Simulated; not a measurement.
A series of calculations on CH4OSi2

Part 1: Relaxation

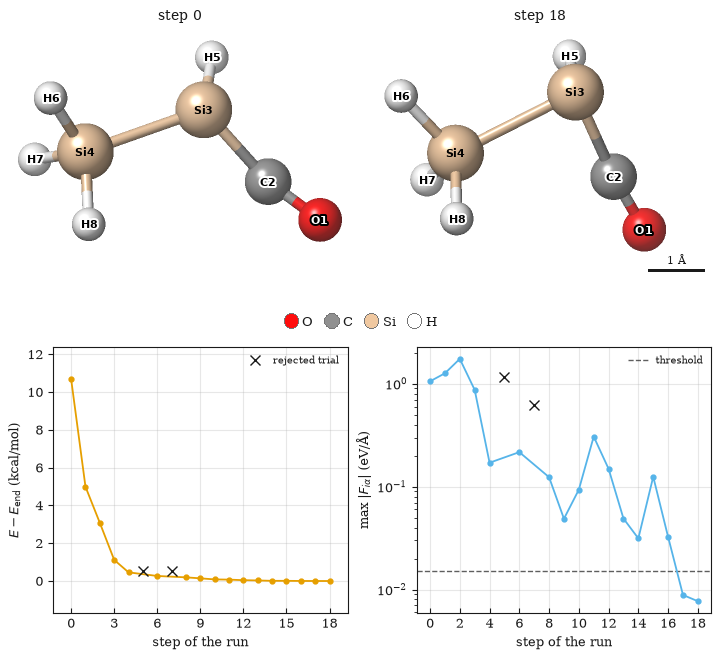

First and last geometry of a relaxation of CH$_{4}$OSi$_{2}$, with the history of the run. The picture is a ball-and-stick view, seen at a tilt.

The run was meant to prepare an end point of a later path (torsion) calculation, from a guessed geometry; whether the relaxed structure still is that end point isn't judged here.

Level of theory: RKS PBE/cc-pVDZ. Set-up: no spin polarisation; force threshold 0.015 eV/Å; at most 40 steps.

### Read the history and describe the run.

It converged. The energy falls by 10.7 kcal/mol in 16 accepted moves (18 points after the start). The largest force component goes from 1.1 to 0.0077 eV/Å. The line search rejected the trial steps at points 5, 7 of the run, counted from 0. The largest move after the best rigid fit is that of O1, 0.81 Å. Largest moves by element: O 0.81 Å, H 0.70 Å, Si 0.58 Å, C 0.29 Å. Some distances before and after: Si3–Si4 2.286 → 2.411 Å, Si3–H5 1.467 → 1.540 Å, C2–Si3 1.796 → 1.868 Å, Si4–H8 1.463 → 1.511 Å. Bond angles that change, for instance: C2–Si3–Si4 114.2° → 87.5°, Si4–Si3–H5 115.8° → 97.0°, O1–C2–Si3 153.3° → 170.2°.

```json
{"step": "0", "E − E(0), kcal/mol": "0.00", "largest force component, eV/Å": "1.0550", "note": ""}
{"step": "1", "E − E(0), kcal/mol": "-5.70", "largest force component, eV/Å": "1.2619", "note": ""}
{"step": "2", "E − E(0), kcal/mol": "-7.61", "largest force component, eV/Å": "1.7427", "note": ""}
{"step": "3", "E − E(0), kcal/mol": "-9.57", "largest force component, eV/Å": "0.8707", "note": ""}
{"step": "4", "E − E(0), kcal/mol": "-10.23", "largest force component, eV/Å": "0.1706", "note": ""}
{"step": "5", "E − E(0), kcal/mol": "-10.17", "largest force component, eV/Å": "1.1617", "note": "rejected"}
{"step": "6", "E − E(0), kcal/mol": "-10.42", "largest force component, eV/Å": "0.2163", "note": ""}
{"step": "7", "E − E(0), kcal/mol": "-10.17", "largest force component, eV/Å": "0.6217", "note": "rejected"}
{"step": "8", "E − E(0), kcal/mol": "-10.50", "largest force component, eV/Å": "0.1235", "note": ""}
{"step": "9", "E − E(0), kcal/mol": "-10.55", "largest force component, eV/Å": "0.0487", "note": ""}
{"step": "10", "E − E(0), kcal/mol": "-10.60", "largest force component, eV/Å": "0.0934", "note": ""}
{"step": "11", "E − E(0), kcal/mol": "-10.61", "largest force component, eV/Å": "0.3061", "note": ""}
{"step": "12", "E − E(0), kcal/mol": "-10.64", "largest force component, eV/Å": "0.1489", "note": ""}
{"step": "13", "E − E(0), kcal/mol": "-10.66", "largest force component, eV/Å": "0.0490", "note": ""}
{"step": "14", "E − E(0), kcal/mol": "-10.68", "largest force component, eV/Å": "0.0314", "note": ""}
{"step": "15", "E − E(0), kcal/mol": "-10.68", "largest force component, eV/Å": "0.1247", "note": ""}
{"step": "16", "E − E(0), kcal/mol": "-10.69", "largest force component, eV/Å": "0.0325", "note": ""}
{"step": "17", "E − E(0), kcal/mol": "-10.69", "largest force component, eV/Å": "0.0088", "note": ""}
{"step": "18", "E − E(0), kcal/mol": "-10.69", "largest force component, eV/Å": "0.0077", "note": ""}
```

Part 2: Relaxation

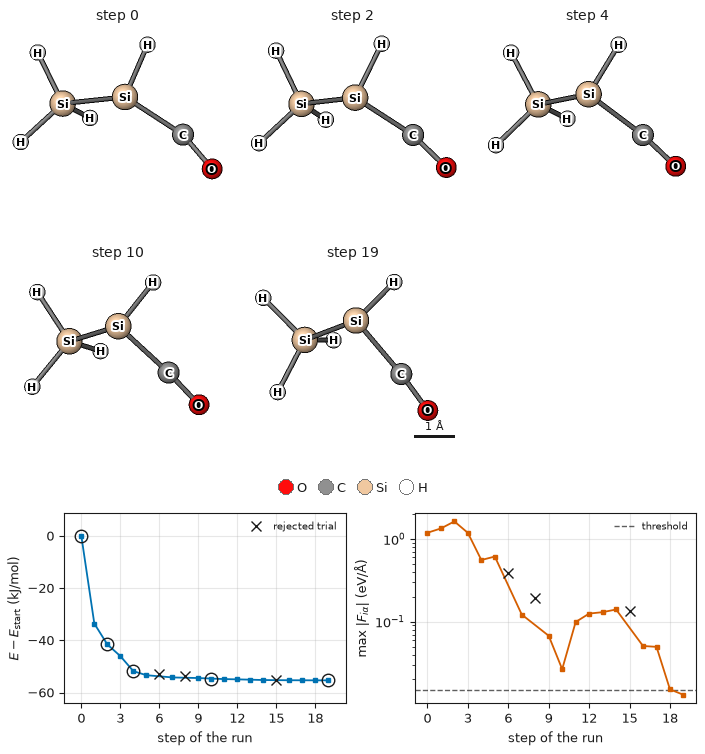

Frames of a relaxation of CH4OSi2, marked on the history of the run. A ball-and-stick model, seen at a tilt.

The run was meant to prepare an end point of a later path (torsion) calculation, from a guessed geometry; whether the relaxed structure still is that end point isn't judged here.

The calculation used an electronic-structure code, RKS PBE/cc-pVDZ. Settings: no spin polarisation; force threshold 0.015 eV/Å; at most 40 steps.

Question: What happens along the run?

Answer: The atom that moves furthest after the best rigid fit is an H atom (0.66 Å). Largest moves by element: H 0.66 Å, O 0.55 Å, Si 0.51 Å, C 0.46 Å. Near-neighbour distances that change, for instance: Si–Si 2.286 → 2.411 Å, H–Si 1.467 → 1.540 Å, C–Si 1.796 → 1.867 Å, H–Si 1.463 → 1.512 Å. Bond angles that change, for instance: C–Si–Si 114.2° → 87.3°, Si–Si–H 115.8° → 96.9°, O–C–Si 153.3° → 170.4°. After 16 accepted moves (19 points after the start) the energy has fallen by 55.3 kJ/mol. The largest force component goes from 1.2 to 0.013 eV/Å. The line search rejected the trial steps at points 6, 8, 15 of the run, counted from 0. From step 0 to 2: a Si atom moves most (0.32 Å), energy −41.6 kJ/mol. From step 2 to 4: the O atom moves most (0.24 Å), energy −10.2 kJ/mol. From step 4 to 10: an H atom moves most (0.20 Å), energy −2.85 kJ/mol. From step 10 to 19: H atoms move most (0.30 Å), energy −0.68 kJ/mol.

Part 3: Path

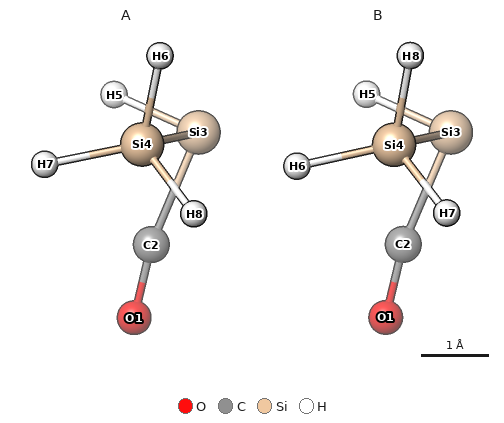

The two relaxed end points of a path for CH4OSi2. Style: ball-and-stick. Shown from a free direction.

These are results of RKS PBE/cc-pVDZ, not measurements.

Run with 9 movable images; climbing image; force threshold 0.03 eV/Å; iteration limit 60.

Start:
```xyz
8

O     1.7915   -1.8742    1.0454
C     1.4521   -0.7939    0.7821
Si    0.9386    0.9982    0.6703
Si   -1.1227    0.2368   -0.3209
H     1.7572    1.0703   -0.6319
H    -1.8619    1.4924   -0.7256
H    -1.0026   -0.6495   -1.5382
H    -1.9521   -0.4801    0.7188
```

End:
```xyz
8

O     2.2502   -1.6327   -0.2273
C     1.6367   -0.7723    0.2575
Si    0.6728    0.4408    1.2994
Si   -1.1551    0.1403   -0.2437
H     1.3894    1.5592    0.5210
H    -0.8508    0.3538   -1.7080
H    -1.7429   -1.2402   -0.0696
H    -2.2004    1.1511    0.1706
```

Q: Predict the minimum-energy path and its barrier.

A: The two ends have the same energy, and the highest point, image 6, lies 0.032 eV above the start. The motion is a rotation about the Si3–Si4 bond by about 120°. No bond forms or breaks between the ends. Bond angles that change up to the highest image, for instance: Si3–Si4–H6 105.4° → 109.2°. The band converged in 14 iterations, with a climbing image at the top. At the top, the vibrational analysis gives one imaginary mode (92i cm⁻¹), as a transition state must have.

Energies of the converged images:

```csv
image,path (Å),E (eV)
0,0.00,0.000
1,0.33,0.002
2,0.67,0.006
3,1.00,0.014
4,1.34,0.022
5,1.67,0.029
6,2.01,0.032
7,2.51,0.027
8,3.01,0.014
9,3.50,0.004
10,4.00,0.000
```

The geometry at the top of the path:

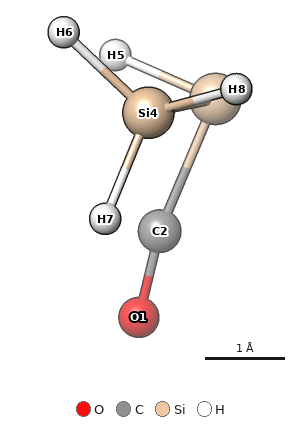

The run took 5.6 min on 1 thread of Intel(R) Xeon(R) Processor @ 2.70GHz (shared host), peak memory 0.14 GiB.
